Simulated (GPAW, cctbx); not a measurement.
## How far are the atoms of Zn2Pt from free atoms?

Question: by how much does bonding change the X-ray structure factors of Zn2Pt, how firmly does DFT give the change, and what does a routine refinement make of it?

The start was made by putting kin elements into a known structure type; the compound need not exist, or be stable, in this form. All numbers below are calculated.

## 1. Find the equilibrium geometry

The density hangs on the geometry, so cell and atoms are relaxed first, with the symmetry held. The cutoff is set higher than for the density because stress converges slowly with plane waves.

Settings: GPAW 26.7.0, PBE, 570 eV, 6×6×6 k-points, Fermi–Dirac width 0.1 eV, BFGS to 0.03 eV/Å.

```text
cell
1.0
     0.000000000    2.717000000    2.717000000
     2.717000000    0.000000000    2.717000000
     2.717000000    2.717000000    0.000000000
Pt Zn
1 2
Direct
0.000000000 0.000000000 0.000000000
0.250000000 0.250000000 0.250000000
0.750000000 0.750000000 0.750000000
```

```console
$ OMP_NUM_THREADS=1 mpirun -n 4 gpaw python run.py > gpaw.log
```

```text
BFGS:    0       -8.049261        4.894651
BFGS:    1       -8.907463        3.321408
BFGS:    2       -9.787941        0.811667
BFGS:    3       -9.860031        0.197975
BFGS:    4       -9.865253        0.016943
cell  4.2193 4.2193 4.2193  60.00 60.00 60.00
volume 53.113 A^3, largest force 0.000 eV/A, largest stress 0.15 GPa
```

The cell moved far, while the k-mesh and basis were chosen for the start, so the final shape may be somewhat biased.

After 4 steps the volume has changed by +32.4 % and the energy by -1.816 eV; the largest stress left is 0.15 GPa. It took 28 s on 4 cores of Arm Neoverse V1 (shared host), peak memory 0.8 GiB.

Relaxed structure: Fm-3m (no. 225), a = 5.9670 Å, b = 5.9670 Å, c = 5.9670 Å, α = 90.00°, β = 90.00°, γ = 90.00°.

| atom | mult. | x | y | z |
| --- | --- | --- | --- | --- |
| Pt1 | 4 | 0 | 0 | 0 |
| Zn1 | 8 | 1/4 | 3/4 | 3/4 |

## 2. The all-electron density

X-rays see the whole electron density, so the PAW density is rebuilt with its core regions. Subtracting spherical free atoms from the same code cancels the cores and leaves the deformation density Δρ, the part due to bonding.

Settings: PBE, 450 eV, 7×7×7 k-points, Fermi–Dirac width 0.1 eV; primitive cell of 3 atoms.

```console
$ OMP_NUM_THREADS=1 mpirun -n 4 gpaw python run.py > gpaw.log
```

```text
|iter:   1|       0s |  -10.099461 | +0.40 |       |
|iter:   2|       0s |  -10.063919 | -1.35 | -1.38 |
|iter:   3|       1s |   -9.830654 | -1.69 | -1.42 |
...
|iter:   8|       3s |   -9.826882c| -6.80 | -4.25c|
|iter:   9|       4s |   -9.826882c| -7.23 | -4.65c|
|iter:  10|       4s |   -9.826883c| -8.30c| -5.69c|
```

```text
grid (42, 42, 42)  electrons 138.000  moved by bonding 0.575 e
deformation density beyond 0.5 A of the nuclei: max 0.052, min -0.196 e/A^3
atom        x       y       z   Voronoi charge  moment
Pt1    0.0000  0.0000  0.0000     -0.122       0.00
Zn2    0.2500  0.2500  0.2500      0.061       0.00
Zn3    0.7500  0.7500  0.7500      0.061       0.00
mean inner potential of superposed free atoms 20.274 V
total magnetic moment 0.000 muB
```

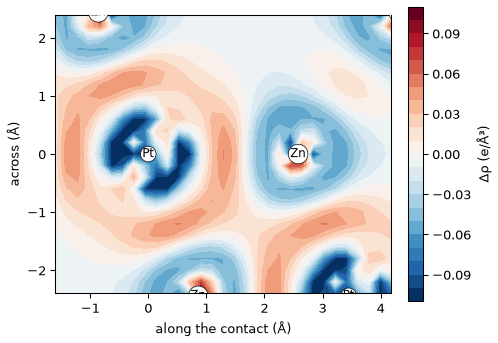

Deformation density in a plane through the shortest contact of the Pt atom at the origin; red gains electrons, blue loses them.

Pt gains most (-0.12 e) and Zn loses most (+0.06 e), as electronegativity suggests. Along the shortest contact from the Pt atom at the map's origin, Pt–Zn at 2.58 Å, Δρ is +0.05 e/Å³ at the midpoint: little piles up between the atoms, as is usual in a metallic crystal, which this run finds. At the midpoints of other shortest contacts it is +0.02 (Zn–Zn, 2.98 Å) e/Å³. Point values carry grid noise of about 0.01 e/Å³. The run needed 10 iterations, 9.2 s.

## 3. Structure factors

The Fourier components of Δρ, added to those of the free atoms, give the static X-ray structure factors; the Mott–Bethe relation turns them into the Fourier components V of the potential that fast electrons feel.

```text
static structure factors of the conventional cell: F in electrons, V (Mott-Bethe) in volts
   h  k  l      d  |F| table  |F| free   |F| DFT   change   |V| free  |V| DFT  change %
   1  1  1  3.4450   282.914   282.684   282.744    0.060     7.506    7.491     -0.2
   0  2  0  2.9835    71.945    71.987    72.417    0.429     0.002    0.080        -
   0  2  2  2.1097   436.938   435.792   434.608   -1.184    11.158   11.272      1.0
   1  3  1  1.7991   240.888   240.622   239.996   -0.626     4.984    5.028      0.9
   2  2  2  1.7225    68.707    69.547    69.371   -0.176     0.157    0.168      7.2
   0  4  0  1.4918   380.721   379.479   379.410   -0.070     8.283    8.286      0.0
   1  3  3  1.3689   216.476   216.260   216.332    0.072     3.871    3.868     -0.1
   0  4  2  1.3343    68.296    68.837    68.659   -0.179     0.121    0.128      5.6
   2  4  2  1.2180   341.772   341.163   341.431    0.268     6.748    6.739     -0.1
   3  3  3  1.1483   199.158   199.141   199.126   -0.015     3.211    3.211      0.0
   1  5  1  1.1483   199.158   199.141   199.289    0.148     3.211    3.207     -0.1
   0  4  4  1.0548   312.534   312.340   312.595    0.255     5.753    5.747     -0.1
   1  5  3  1.0086   185.955   186.015   186.100    0.085     2.765    2.763     -0.1
   2  4  4  0.9945    68.600    68.816    68.664   -0.151     0.068    0.071      4.8
```

The largest X-ray change is -1.18 e on 022, 0.3 % of |F|. For electrons V goes as (Z − F)/g², so a change of F counts against Z − F, which is small at low angle and wherever the atoms' terms cancel: |V| of 222 moves by +7.2 % (0.16 to 0.17 V) against -0.3 % in |F|. The tabulated Hartree–Fock atoms differ from the free DFT atoms by up to 1.24 e, so the choice of reference atom matters too.

## 4. Which functional?

The same geometry is run with other functionals, to see whether the bonding signal is larger than the spread between approximations. Free atoms are LDA for LDA and PBE otherwise; meta-GGAs and hybrids keep PBE cores. Any other changed setting is in the row's label.

| run | ΔF 022 (e) | ΔF 131 (e) | ΔF 020 (e) | q(Pt) (e) | moved (e) | time |
| --- | --- | --- | --- | --- | --- | --- |
| PBE | -1.184 | -0.626 | +0.429 | -0.122 | 0.575 | 9.2 s |
| LDA | -1.193 | -0.640 | +0.436 | -0.117 | 0.567 | 8.4 s |
| SCAN | -1.158 | -0.812 | +0.382 | -0.189 | 0.694 | 20 s |

At the base's settings ΔF(022) spans -1.193 to -1.158 e, a spread of 3 % of the PBE value; over the three listed reflections the spread is at most 30 %, so the sign holds and the size hangs on the functional. Times are from shared hosts.

## 5. Refining ordinary atoms against data with bonding

Routine crystallography fits spherical atoms. To see the bias, intensities are simulated from tabulated atoms plus the DFT change ΔF, so that bonding alone can misfit (2420 reflections of the full sphere, merged to the counts below, to 0.45 Å, 0.5 % proportional noise plus counting noise, assumed isotropic U as listed, Δρ smeared by the mean U) and refined with cctbx over different ranges.

```
                    range  data      R1  GooF  U Pt1 (true 0.007)  U Zn1 (true 0.0101)  largest shift (Å)  Δρ max, min (e/Å³)
                 all data    89  0.0017  1.10              0.0070               0.0101             0.0000         0.22, -0.17
 low resolution, d > 0.84    19  0.0017  1.36              0.0069               0.0099             0.0000         0.16, -0.06
     high order, d < 0.75    64  0.0018  0.96              0.0070               0.0101             0.0000         0.13, -0.16
occupancies free, d > 0.7    31  0.0016  1.32              0.0070               0.0101             0.0000         0.21, -0.13
```

With all data GooF is 1.10, diluted by the many high-angle data; the misfit shows at low resolution; the top residual peak, near noise level, lies 1.66 Å from Pt and 2.12 Å from Zn. No U is off by more than 3 s.u. at low resolution. Symmetry fixes every coordinate, so the shifts are zero by construction. With Pt1 held at 1 and the scale free, the other occupancies refine to Zn1 1.001(0.001), within three s.u. of full.

## 6. Answer

Bonding moves 0.57 e in the primitive cell of Zn2Pt and changes the structure factors of the conventional cell in the table above by at most 1.18 e (022, 0.3 %), and among reflections above 2 % of the strongest by up to 0.6 % (020). The shortest bond, Pt–Zn, has Δρ = +0.05 e/Å³ at its midpoint, with no localised bond charge. At the base's settings ΔF(022) spans -1.193 to -1.158 e, a spread of 3 % of the PBE value; over the three listed reflections the spread is at most 30 %, so the sign holds and the size hangs on the functional. With all data GooF is 1.10, diluted by the many high-angle data. Limits: static density, frozen cores, no spin–orbit coupling.

[Outputs are excerpts: Python notices, other lines and further rows are left out; steps that failed or that the build refused (PBEsol, TPSS) are not shown.]

[Logs are printed without paths, hosts, clocks, repeated set-up lines and the standing remarks that a program may print on its own settings, such as how far it seeks lower states.]
